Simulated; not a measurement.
## Geometry relaxation of LiGd2Mg2 (part 1 of 6)

System: LiGd2Mg2 (slab, 5 atoms in the cell).
Method: DFT, PBE, plane waves, PAW, spin-polarised.

Some settings of this run were made unusual or wrong on purpose. The input holds or restrains some coordinates. Forces given for the steps count only the free coordinates. Figures and captions count atoms from 1; the log counts them from 0 in places.

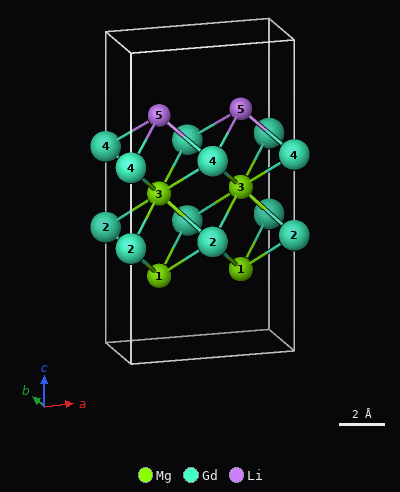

Fig. 1: The input geometry (ball-and-stick view of the 2 × 1 repeat of the cell, with the vacuum cut short, seen slightly off an axis; atoms are numbered from 1 in the order of the input). An atom can appear more than once, as a periodic image. Near neighbours in the periodic cell (some may lie outside the picture): Mg has 4 Gd at 3.32 Å; Gd has 8 Mg at 3.31 to 3.32 Å; Mg has 8 Gd at 3.28 to 3.31 Å; Gd has 4 Li at 3.24 Å and 4 Mg at 3.28 Å; Li has 4 Gd at 3.24 Å.

### Input
```yaml
crystal:
  lattice:
    - [3.8339992413, 0.0, 0.0]
    - [0.0, 3.8339992413, 0.0]
    - [0.0, 0.0, 24.750998862]
  atoms:
    - { symbol: Mg, position: [0.5, 0.5, 0.3434204837] }
    - { symbol: Gd, position: [0.0, 0.0, 0.420871888], spin: 7.9 }
    - { symbol: Mg, position: [0.5, 0.5, 0.4977631648] }
    - { symbol: Gd, position: [0.0, 0.0, 0.572551198], spin: 7.79 }
    - { symbol: Li, position: [0.5, 0.5, 0.6444674875], spin: 1.0 }
basis:
  ecutwfc: 420
kpoints:
  mp_grid: { grid: [8, 8, 1] }
hamiltonian:
  xc: pbe
scf:
  occupations: { method: gaussian, width: 0.1 }
  lower_state_search: "off"
  mixing: { algorithm: anderson, beta: 0.005, ndim: 1 }
  max_iter: 75
output:
  forces: true
  eigenvalues: true
magnetization:
  spin_polarized: true
relax:
  adjacent_minimum: "off"
  f_tol: 0.02
  max_steps: 25
  constraints: [{ sites: [0, 1, 2, 3] }, { site: 4, fix: xy }]
efield:
  axis: 3
  dipole_correction: true
  ramp_width: 0.04
```

Run on 4 threads of Arm Neoverse V1, 24 GiB of memory available, shared host.

Launch command:
```bash
dft run input.yaml --threads 4 --pin off --max-ram 10240MiB --backend cpu --events-out ev --progress --plain --runs-dir out
```

### The program's output
```
The last accepted step is kept in [file] (removed where the run ends without a failure and the disk answers)
Engine: dft, aarch64-unknown-linux-gnu
Pseudopotentials: kind: paw
Pseudopotential: Mg, paw, valence charge 10, recommended cutoff 420 eV (normal), Mg.paw
Pseudopotential: Gd, paw, valence charge 18, recommended cutoff 420 eV (normal), Gd.paw
Pseudopotential: Li, paw, valence charge 3, recommended cutoff 420 eV (normal), Li.paw
Functional definition: PBE
  parameter kappa = 0.804
  parameter beta = 0.06672455060314922
  exchange = pbe_x(kappa = kappa, mu = beta*pi^2/3)
  correlation = pbe_c(beta = beta)
Crystal: 5 atoms, lattice volume = 363.829 Å³
Basis set: ecut = 420 eV, 7115 PW (Γ), exchange–correlation on 54×54×360 points (8 copies of the dense FFT grid, shifted against one another)
Bands: 46, of which v1, the nominal top of the filled ones, is band 30 counted from 1 (29 counted from 0)
Symmetry: 8 space group operations
k-points: 15 of 64
Non-local potential: Mg, projectors of the file, l = 0: 3, l = 1: 2, l = 2: 1
Non-local potential: Gd, projectors of the file, l = 0: 3, l = 1: 2, l = 2: 2, l = 3: 3
Non-local potential: Li, projectors of the file, l = 0: 3, l = 1: 2, l = 2: 1
PAW form: soft (Blöchl's): semilocal exchange-correlation on the pseudo side does not see the compensation charge
PAW one-centre angular grid: Mg, 110 points (default); XC on 64 Gauss nodes
PAW one-centre angular grid: Gd, 590 points (default); XC on 64 Gauss nodes
PAW one-centre angular grid: Li, 110 points (default); XC on 64 Gauss nodes
Initial density: superposition of atomic densities (neutral atoms: chi_scale 0, normalization atom)
Starting moments: Σ|m| = 16.69 μB on 3 of 5 sites
Initial wavefunctions: pseudopotential atomic-orbital guess
Functional: x = pbe(κ = 0.804, μ = 0.2195149727645171), c = pbe(β = 0.06672455060314922)
```

Cost: the run behind this (5 atoms in its input) took 5.4 min (wall time) on 4 threads of Arm Neoverse V1. The machine was shared, and the program was a development build.
